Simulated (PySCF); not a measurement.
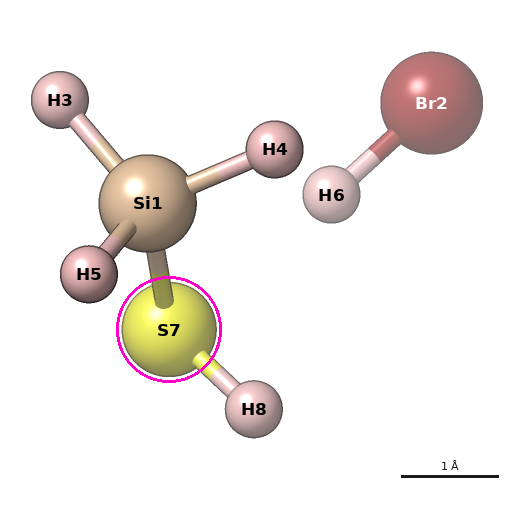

Orthographic view. Distant atoms are faded towards the background colour. The geometry was computed by an optimisation with PBE0-D4/def2-TZVP. No frequency run is at hand to confirm it as a minimum.

**Which atoms are bonded to the circled atom?**

The circled atom is S7; it is bonded to Si1, H8.

**Which atom is nearest the viewer?**

H5, 2.0 Å in front of the mean position.

**Of Si1 and S7, which is nearer the viewer?**

Si1; the bond to S7 points away from the viewer, so it looks shorter than its 2.15 Å.

**Which two atoms are farthest apart in space?**

Br2 and H5, 5.65 Å.

Run time: the PBE0-D4/def2-TZVP run behind this (8 atoms in its input) took 9.8 min on 4 threads of Intel Xeon at 2.5 GHz. The host was shared with other jobs, which can slow a run.
